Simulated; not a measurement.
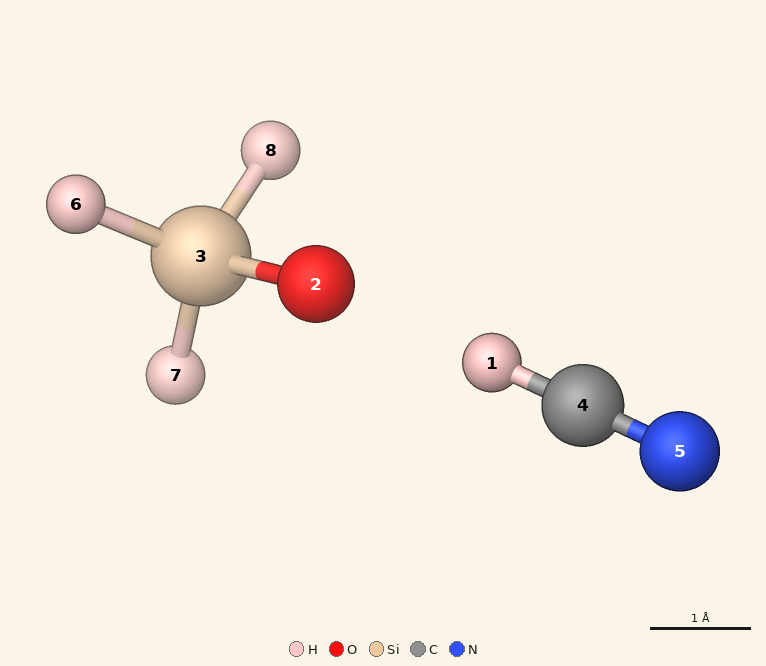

Orthographic view. Distant atoms are faded towards the background colour. Charge 0, doublet. Computed geometry: PBE0-D4/def2-TZVP optimisation.

Write the connection table.

H1: C4
O2: Si3
Si3: O2, H6, H7, H8
C4: H1, N5
N5: C4
H6: Si3
H7: Si3
H8: Si3

The PBE0-D4/def2-TZVP run behind this (8 atoms in its input) needed 5.5 min of wall time on 4 threads of Intel Xeon at 2.5 GHz. The host was shared, so the time is rough. The program was a development build.
